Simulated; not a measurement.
# P on the Ag(111) surface

P atoms on one face of an Ag(111) slab of four planes, one for every nine atoms of the outermost plane. The atoms were relaxed with PBE. Deeper planes are drawn paler.

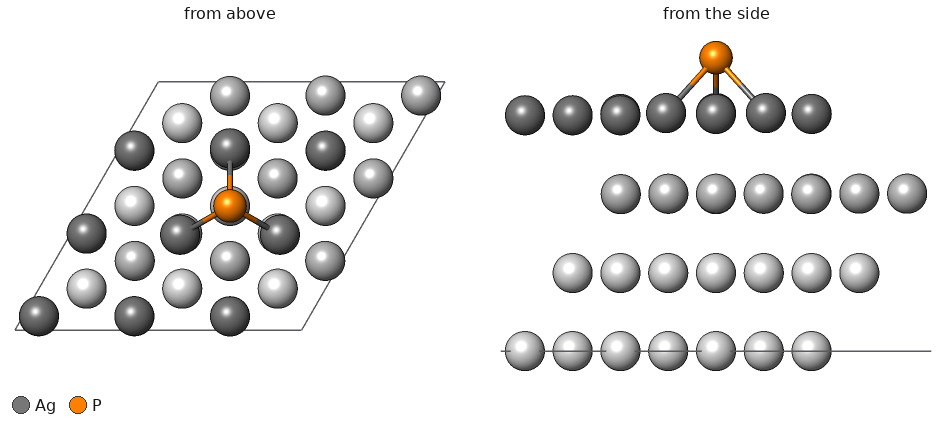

Each P sits in a hollow between three atoms, 1.71 Å above the outermost plane of Ag, with P–Ag distances of 2.42 Å. No atom of the second plane lies below it, which makes it the fcc hollow. Whether another site would be lower in energy isn't told by this run.

Measured cost: 11 min on 4 threads of Arm Neoverse V1, shared host (relaxation of atoms, PBE, Ag36P, 37 atoms, k-mesh 4×4×1, cutoff 420 eV).
